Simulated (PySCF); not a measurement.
# C6H4F3N: runs on many settings, part 2 of 2

PySCF 2.14.0. Atoms count from 0. The steps go on from the part before.

## 4. Shielding tensors: X3LYP/6-31++G** in dimethylsulfoxide

The job: settings as JSON, then the geometry in Å.

```
{"job": {"kind": "nmr", "xc": "X3LYP", "basis": "6-31++G**", "solvent": "dimethylsulfoxide", "pop": false, "scf": {"guess": "sap"}}, "charge": 0, "multiplicity": 1}
C     -1.483378     1.844966     1.264172
C     -0.788675     0.891842     1.060711
C     -0.004301    -0.294954     0.735794
N     -0.667940    -1.317530    -0.051511
C     -1.792040    -1.134724    -0.568214
C      1.229503     0.124594    -0.029793
F      1.006256     0.774082    -1.184154
C      2.478409    -0.117725     0.345981
F      3.571476     0.237091    -0.309885
F      2.789511    -0.744644     1.473766
H     -2.066773     2.689495     1.483099
H      0.323680    -0.784024     1.662663
H     -2.205835    -1.943242    -1.152825
H     -2.390570    -0.225699    -0.471945
```

Level: GIAO X3LYP/6-31++G** NMR shielding, non-relativistic, IEF-PCM dimethylsulfoxide.

Standard output:

```text
final grid: 134544 points
cycle   1  E = -562.1217722660  dE =  1.884e+01  |g| = 6.621e+00  |ddm| = 2.687e+03
cycle   2  E = -448.2729157965  dE =  1.138e+02  |g| = 1.786e+01  |ddm| = 1.672e+03
cycle   3  E = -555.8371248327  dE = -1.076e+02  |g| = 9.587e+00  |ddm| = 1.322e+03
cycle   4  E = -580.6047062592  dE = -2.477e+01  |g| = 3.878e+00  |ddm| = 4.024e+01
cycle   5  E = -577.9132972898  dE =  2.691e+00  |g| = 5.387e+00  |ddm| = 2.794e+01
cycle   6  E = -584.4871431972  dE = -6.574e+00  |g| = 1.370e+00  |ddm| = 4.073e+01
cycle   7  E = -584.6441209230  dE = -1.570e-01  |g| = 1.317e+00  |ddm| = 1.381e+01
cycle   8  E = -584.9402090975  dE = -2.961e-01  |g| = 4.134e-01  |ddm| = 5.382e+00
cycle   9  E = -584.9688488711  dE = -2.864e-02  |g| = 2.623e-01  |ddm| = 1.731e+00
cycle  10  E = -584.9835458533  dE = -1.470e-02  |g| = 8.682e-02  |ddm| = 2.048e+00
cycle  11  E = -584.9845751765  dE = -1.029e-03  |g| = 4.285e-02  |ddm| = 2.856e-01
cycle  12  E = -584.9849484772  dE = -3.733e-04  |g| = 1.166e-02  |ddm| = 1.826e-01
cycle  13  E = -584.9849752408  dE = -2.676e-05  |g| = 3.064e-03  |ddm| = 5.256e-02
cycle  14  E = -584.9849769592  dE = -1.718e-06  |g| = 8.011e-04  |ddm| = 9.163e-03
cycle  15  E = -584.9849770883  dE = -1.292e-07  |g| = 2.276e-04  |ddm| = 8.174e-03
cycle  16  E = -584.9849771002  dE = -1.191e-08  |g| = 5.497e-05  |ddm| = 1.687e-03
cycle  17  E = -584.9849771007  dE = -4.190e-10  |g| = 3.731e-05  |ddm| = 5.545e-04
cycle  18  E = -584.9849771009  dE = -2.094e-10  |g| = 1.967e-05  |ddm| = 1.528e-04
converged SCF energy = -584.9849771009

GIAO shielding tensors (ppm)
atom      isotropic    diamagn.    paramagn.     s11        s22        s33       span
  0 C      118.008     248.784    -130.776     51.853     63.340    238.830    186.976
  1 C      124.328     249.969    -125.641     35.020     47.682    290.283    255.263
  2 C      137.444     264.700    -127.257    122.309    131.387    158.635     36.325
  3 N      -60.349     320.230    -380.579   -348.103    -92.895    259.951    608.054
  4 C       43.839     251.777    -207.938    -46.266     29.837    147.945    194.212
  5 C       64.905     237.799    -172.895     29.857     65.259     99.597     69.740
  6 F      378.010     479.183    -101.173    331.644    375.768    426.619     94.975
  7 C       38.052     247.126    -209.074    -12.882     54.635     72.403     85.284
  8 F      291.948     470.461    -178.513    276.249    294.882    304.715     28.467
  9 F      305.752     471.138    -165.387    271.532    310.659    335.064     63.532
 10 H       29.148      32.014      -2.866     24.034     24.498     38.912     14.878
 11 H       25.725      26.527      -0.802     22.667     24.526     29.981      7.314
 12 H       24.010      27.031      -3.021     22.773     23.527     25.729      2.957
 13 H       23.424      26.606      -3.182     21.205     22.838     26.228      5.024
```

Wall time 43 s (1 thread of Arm Neoverse V1, shared host); peak memory 0.97 GiB.

Key values: σ C7 38.1, C4 43.8, C5 64.9, C0 118.0, H13 23.42, H12 24.01 ppm.

## 5. Ultraviolet spectrum: PBE0/def2-SVPD

Settings changed since step 4:

```diff
@@ -1,2 +1,2 @@
-{"job": {"kind": "nmr", "xc": "X3LYP", "basis": "6-31++G**", "solvent": "dimethylsulfoxide", "pop": false, "scf": {"guess": "sap"}}, "charge": 0, "multiplicity": 1}
+{"job": {"kind": "uv", "xc": "PBE0", "basis": "def2-SVPD", "nstates": 12, "ntriplets": 0, "tda": true, "scf": {"damp": 0.3}}, "charge": 0, "multiplicity": 1}
 C     -1.483378     1.844966     1.264172
```

Level: TDA PBE0/def2-SVPD, vertical, gas phase, core orbitals frozen in the response.

Standard output:

```text
damping 0.30 in the first 6 cycles
final grid: 134544 points
cycle   1  E = -584.0383504442  dE =  1.648e+00  |g| = 7.408e-01  |ddm| = 9.020e+00
cycle   2  E = -584.0919908666  dE = -5.364e-02  |g| = 5.360e-01  |ddm| = 2.119e+00
cycle   3  E = -584.1108984065  dE = -1.891e-02  |g| = 4.305e-01  |ddm| = 1.335e+00
cycle   4  E = -584.1195499413  dE = -8.652e-03  |g| = 3.685e-01  |ddm| = 1.026e+00
cycle   5  E = -584.1229334273  dE = -3.383e-03  |g| = 3.320e-01  |ddm| = 9.331e-01
cycle   6  E = -584.0647279093  dE =  5.821e-02  |g| = 6.165e-01  |ddm| = 1.330e+00
cycle   7  E = -583.8480839696  dE =  2.166e-01  |g| = 1.140e+00  |ddm| = 2.433e+00
cycle   8  E = -584.1412609205  dE = -2.932e-01  |g| = 1.303e-01  |ddm| = 1.644e+00
cycle   9  E = -584.1449708433  dE = -3.710e-03  |g| = 2.656e-02  |ddm| = 2.098e-01
cycle  10  E = -584.1450915263  dE = -1.207e-04  |g| = 1.430e-02  |ddm| = 7.710e-02
cycle  11  E = -584.1451356917  dE = -4.417e-05  |g| = 1.812e-03  |ddm| = 2.868e-02
cycle  12  E = -584.1451363003  dE = -6.086e-07  |g| = 7.039e-04  |ddm| = 5.047e-03
cycle  13  E = -584.1451364006  dE = -1.003e-07  |g| = 1.802e-04  |ddm| = 1.475e-03
cycle  14  E = -584.1451364070  dE = -6.337e-09  |g| = 5.253e-05  |ddm| = 3.864e-04
cycle  15  E = -584.1451364076  dE = -6.276e-10  |g| = 1.749e-05  |ddm| = 1.492e-04
converged SCF energy = -584.1451364076

Static polarisability (au): isotropic 79.365, principal 59.427 76.270 102.398

Singlet excitations
state   eV       nm        f      main configurations
  1   5.0672    244.7   0.00226   H-1->L 0.93
  2   5.8275    212.8   0.03553   H->L 0.86, H->L+1 0.09
  3   6.4657    191.8   0.00136   H-2->L 0.63, H-2->L+1 0.15, H-1->L+1 0.09
  4   6.5445    189.4   0.00614   H-1->L+1 0.33, H-2->L+1 0.22, H->L+2 0.12
  5   6.6177    187.4   0.03696   H-3->L 0.30, H->L+1 0.20, H-2->L+1 0.13
  6   6.6700    185.9   0.06417   H-1->L+1 0.44, H-2->L 0.23
  7   6.7492    183.7   0.02800   H-3->L 0.43, H->L+2 0.36
  8   6.8619    180.7   0.02903   H-2->L+1 0.28, H->L+1 0.21, H->L+2 0.14
  9   6.9826    177.6   0.04833   H-1->L+2 0.53, H-3->L 0.13, H->L+2 0.10
 10   7.1871    172.5   0.00036   H->L+3 0.36, H-3->L+1 0.22, H-1->L+2 0.10
 11   7.2102    172.0   0.03195   H->L+3 0.20, H-3->L+1 0.19, H->L+5 0.13
 12   7.3770    168.1   0.03962   H->L+6 0.20, H-3->L+2 0.16, H-1->L+2 0.10
```

Run time: 58 s. Hardware: 1 thread of Arm Neoverse V1, shared host; peak memory 0.94 GiB.

In short: HOMO -7.66 eV, LUMO -0.90 eV; lowest singlet 5.07 eV.

## 6. Shielding tensors: BP86/def2-SVP

Settings changed since step 5:

```diff
@@ -1,2 +1,2 @@
-{"job": {"kind": "uv", "xc": "PBE0", "basis": "def2-SVPD", "nstates": 12, "ntriplets": 0, "tda": true, "scf": {"damp": 0.3}}, "charge": 0, "multiplicity": 1}
+{"job": {"kind": "nmr", "xc": "BP86", "basis": "def2-SVP", "pop": true, "scf": {"guess": "atom"}}, "charge": 0, "multiplicity": 1}
 C     -1.483378     1.844966     1.264172
```

Method: GIAO BP86/def2-SVP NMR shielding, non-relativistic, gas phase.

Standard output:

```text
final grid: 134544 points
cycle   1  E = -584.3444369580  dE =  2.422e+00  |g| = 1.169e+00  |ddm| = 5.233e+00
cycle   2  E = -583.8525139135  dE =  4.919e-01  |g| = 1.774e+00  |ddm| = 3.896e+00
cycle   3  E = -584.5631754600  dE = -7.107e-01  |g| = 7.868e-01  |ddm| = 3.015e+00
cycle   4  E = -584.7142956392  dE = -1.511e-01  |g| = 1.766e-01  |ddm| = 8.424e-01
cycle   5  E = -584.7164628991  dE = -2.167e-03  |g| = 1.504e-01  |ddm| = 2.741e-01
cycle   6  E = -584.7219785265  dE = -5.516e-03  |g| = 3.721e-02  |ddm| = 1.571e-01
cycle   7  E = -584.7222899178  dE = -3.114e-04  |g| = 1.223e-02  |ddm| = 4.494e-02
cycle   8  E = -584.7223193459  dE = -2.943e-05  |g| = 4.624e-03  |ddm| = 1.504e-02
cycle   9  E = -584.7223237646  dE = -4.419e-06  |g| = 1.429e-03  |ddm| = 6.576e-03
cycle  10  E = -584.7223241911  dE = -4.266e-07  |g| = 3.885e-04  |ddm| = 2.084e-03
cycle  11  E = -584.7223242181  dE = -2.694e-08  |g| = 1.594e-04  |ddm| = 5.907e-04
cycle  12  E = -584.7223242236  dE = -5.533e-09  |g| = 5.242e-05  |ddm| = 2.045e-04
cycle  13  E = -584.7223242242  dE = -5.498e-10  |g| = 1.828e-05  |ddm| = 7.212e-05
converged SCF energy = -584.7223242242

GIAO shielding tensors (ppm)
atom      isotropic    diamagn.    paramagn.     s11        s22        s33       span
  0 C      115.084     261.473    -146.389     49.226     59.929    236.097    186.871
  1 C      120.646     256.356    -135.710     31.193     45.420    285.324    254.131
  2 C      134.007     253.114    -119.106    116.547    129.870    155.606     39.059
  3 N      -79.502     320.378    -399.880   -402.152   -103.226    266.871    669.023
  4 C       45.670     256.349    -210.679    -41.757     33.503    145.264    187.021
  5 C       62.521     255.397    -192.876     27.458     66.218     93.886     66.428
  6 F      363.667     471.913    -108.246    296.007    363.045    431.948    135.942
  7 C       35.747     253.817    -218.070    -11.346     52.855     65.732     77.078
  8 F      280.031     465.708    -185.677    252.985    281.003    306.105     53.120
  9 F      292.475     473.081    -180.606    274.832    294.081    308.513     33.681
 10 H       29.894      36.018      -6.125     25.111     25.556     39.014     13.903
 11 H       25.937      29.359      -3.422     23.058     24.905     29.847      6.789
 12 H       24.414      29.264      -4.850     23.355     24.417     25.471      2.116
 13 H       23.686      32.309      -8.623     21.681     23.426     25.951      4.270
```

It took 31 s on 1 thread of Arm Neoverse V1, shared host; peak memory 0.59 GiB.

In short: δ C7 156.2, C4 146.3, C5 129.4, C0 76.9, H13 8.06, H12 7.33 ppm.

## 7. Run by run: NMR shifts

Isotropic shieldings (ppm) of some atoms, chosen among heavy atoms and hydrogens apart, with basis size and wall time:

```
                                 run    C7    C4     C0     C1    H12    H10      N3  functions  time
                       PBE0/pcSseg-1  19.3  26.3   98.4  108.0  23.96  29.47  -115.8        190  44 s
X3LYP/6-31++G** in dimethylsulfoxide  38.1  43.8  118.0  124.3  24.01  29.15   -60.3        204  43 s
                       BP86/def2-SVP  35.7  45.7  115.1  120.6  24.41  29.89   -79.5        160  31 s
```

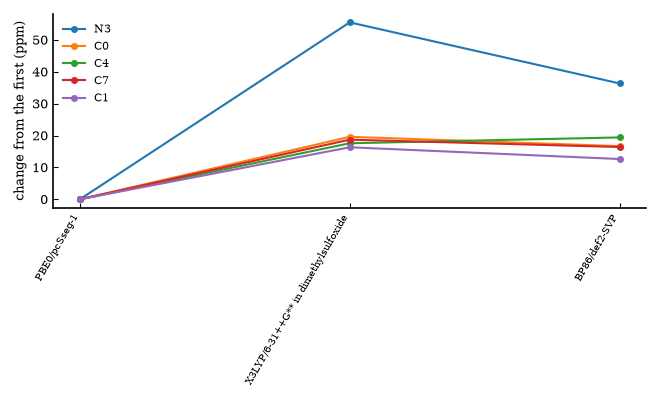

How five of the tabulated atoms move from run to run.

## 8. Results

This closing draws on all 2 parts.

| quantity | value |
| --- | --- |
| 13C shifts against TMS (PBE0/pcSseg-1) | 167.6, 160.7, 136.8, 88.5, 78.9, 58.1 ppm |
| 1H shifts against TMS (PBE0/pcSseg-1) | 8.18, 7.76, 5.81, 2.25 ppm |
| 15N shifts against NH3 (PBE0/pcSseg-1) | 383.6 ppm |
| 19F shifts against CFCl3 (PBE0/pcSseg-1) | -105.2, -121.6, -201.9 ppm |
| surface potential, least and greatest | -1.32 V and 1.58 V |
| lowest singlet (PBE0/def2-SVPD) | 5.01 eV (247 nm), f = 0.001 |
| brightest single state of those computed | state 5, 6.59 eV, f = 0.063 |
| lowest triplet | 4.19 eV |
| range of the shielding of N3 | -115.8 to -60.3 ppm |

What this shows: Single values in the summary come from the first run of each kind that ended normally (PBE0/pcSseg-1; PBE0/def2-SVPD), which need not be the best level. At PBE0/pcSseg-1: The widest tensor belongs to N3: span 735 ppm, with a paramagnetic part of -443 ppm. By nearest atom (PBE0/pcSseg-1), the HOMO sits on C5, C7 about 31 % each; F6 11 % and the LUMO on C4 31 %; N3 30 %. The first singlet state (HOMO−1→LUMO 0.93) lies at 5.01 eV and is weak; of the 6 states computed, the strongest absorption comes from state 5 at 6.59 eV (the last state computed is bright too, and its partners may lie past the list). The lowest triplet lies 0.82 eV below the lowest singlet (triplets in Tamm-Dancoff, singlets in full TDDFT). Across the 3 runs the shielding of N3 moves most, between -115.8 (PBE0/pcSseg-1) and -60.3 ppm (X3LYP/6-31++G** in dimethylsulfoxide).
